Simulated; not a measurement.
## Electronic structure of C₁₄H₁₀O₂ (SMILES O=Cc1ccc(C(=O)c2ccccc2)cc1) in real space

| atom | x (Å) | y (Å) | z (Å) |
| --- | --- | --- | --- |
| O | 5.3399 | 1.0861 | -0.2143 |
| C | 4.8276 | 0.0097 | -0.4261 |
| C | 3.3649 | -0.2216 | -0.4946 |
| C | 2.4766 | 0.8498 | -0.3044 |
| C | 1.1032 | 0.6313 | -0.3567 |
| C | 0.6000 | -0.6593 | -0.6150 |
| C | -0.8673 | -0.9434 | -0.7700 |
| O | -1.2318 | -1.8250 | -1.5328 |
| C | -1.8675 | -0.1458 | 0.0042 |
| C | -1.5822 | 0.4306 | 1.2550 |
| C | -2.5826 | 1.0988 | 1.9650 |
| C | -3.8685 | 1.2087 | 1.4272 |
| C | -4.1620 | 0.6299 | 0.1858 |
| C | -3.1719 | -0.0555 | -0.5144 |
| C | 1.4934 | -1.7219 | -0.8367 |
| C | 2.8662 | -1.5072 | -0.7612 |
| H | 5.4503 | -0.9117 | -0.5900 |
| H | 2.8942 | 1.8437 | -0.1197 |
| H | 0.4112 | 1.4674 | -0.2250 |
| H | -0.5835 | 0.3301 | 1.6888 |
| H | -2.3581 | 1.5319 | 2.9439 |
| H | -4.6482 | 1.7407 | 1.9802 |
| H | -5.1704 | 0.7104 | -0.2304 |
| H | -3.3813 | -0.5359 | -1.4740 |
| H | 1.0804 | -2.7069 | -1.0690 |
| H | 3.5673 | -2.3349 | -0.9159 |

Geometry: r2SCAN-D4/def2-SVP; not at a stationary point (largest force 0.8 eV/Å).

Level of theory: RKS PBE0-D4/def2-TZVP.

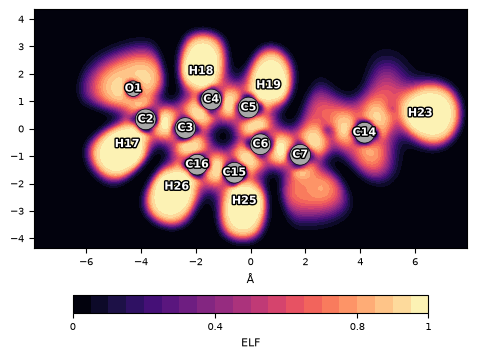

Figure 1. ELF on the plane of atoms C16, C15 and H25. Grey discs cover the atomic cores.

**What do the fields say about this system?**

- The plane passes through O, C and H nuclei.
- C–O (1.21 Å): the ELF peaks at about 0.85 between the atoms; a short, multiple covalent bond.
- C–C (1.39 Å): the ELF peaks at about 0.95 between the atoms, as expected for a covalent bond.
- C–H (1.09 Å): the ELF climbs to about 1 towards the hydrogen, as it does in any bond to H: an ordinary covalent bond to hydrogen.
- C–C (1.48 Å): the ELF peaks at about 0.95 between the atoms, as expected for a shared electron pair.
- The ELF also peaks beside O8 and O1, away from the bonds: lone-pair regions.

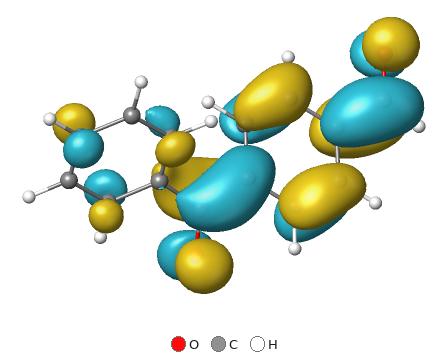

Figure 2. One frontier orbital at ±0.08 Å⁻³ᐟ² (yellow and cyan are the two phases), seen at a tilt.

**Which orbital is it: HOMO or LUMO?**

The LUMO, at −2.64 eV. Its weight (Hirshfeld) is mainly on C7 (about 10 %), C2 (about 10 %), O8 (about 10 %), O1 (about 10 %), C6 (about 10 %) and C3 (about 10 %).

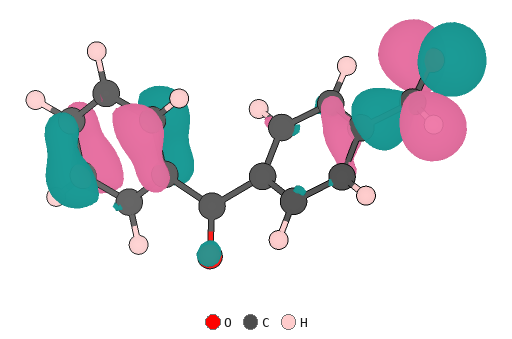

Figure 3. The HOMO−1 at ±0.1 Å⁻³ᐟ² (teal and pink are the two phases), seen at a tilt.

**What is the character of this orbital?**

Its weight (Hirshfeld) is mainly on O1 (about 45 %), C2 (about 10 %), H17 (about 10 %) and C3 (about 5 %). Its energy is −7.72 eV.

Run time: the PBE0-D4/def2-TZVP single point behind this (26 atoms in its input) took 61 s on 4 threads of Arm Neoverse V1. Launch command: `dft run in.yaml --threads 4 --pin off --events-out ev --progress --plain --max-ram 9574MiB`. The host was shared, so the time is rough. The program was a development build.
